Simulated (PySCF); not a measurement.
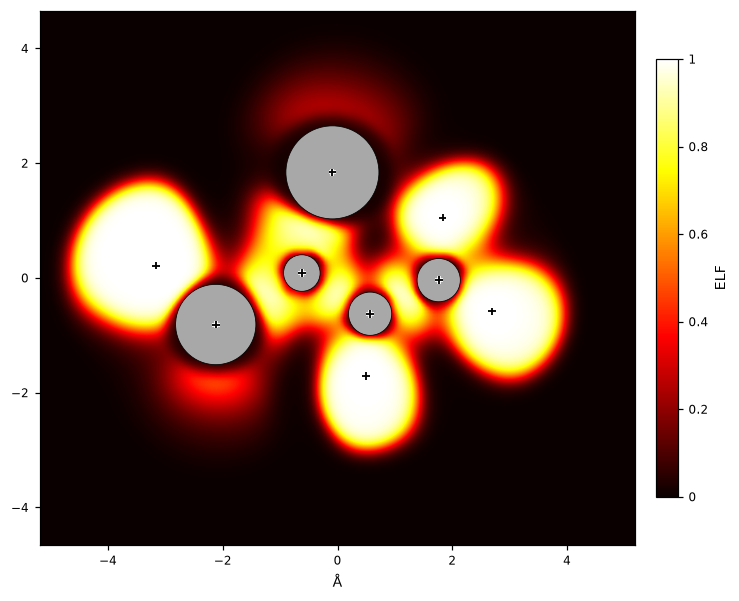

The electron localisation function on a plane through atoms (crosses mark nuclei in the plane; grey discs cover the cores).

Method: PBE0/def2-SVPD, SCF density, gas phase in PySCF.

Candidates:
A. C$_{2}$H$_{8}$AlNSi (SMILES C=C[N]([AlH2])[SiH3])
B. C$_{5}$H$_{10}$SSi (SMILES S[C@]12C[SiH2][C@H](C1)C2)

Question: Which system is this?

Answer: Candidate A: C$_{2}$H$_{8}$AlNSi on the plane of atoms Al4, N3 and Si5, which holds C, N, Al, Si and H. C–C (1.33 Å): the ELF peaks at about 0.95 between the atoms; a short, multiple covalent bond. C–N (1.39 Å): the ELF peaks at about 0.90 between the atoms (localised, covalent bonding).

Run times: of two timed runs behind this (TDDFT PBE0/def2-SVPD; inputs of 13 to 17 atoms), the shorter needed 41 s of wall time and the longer 96 s, on one thread of Arm Neoverse N1. The hosts were shared, so the times are rough.
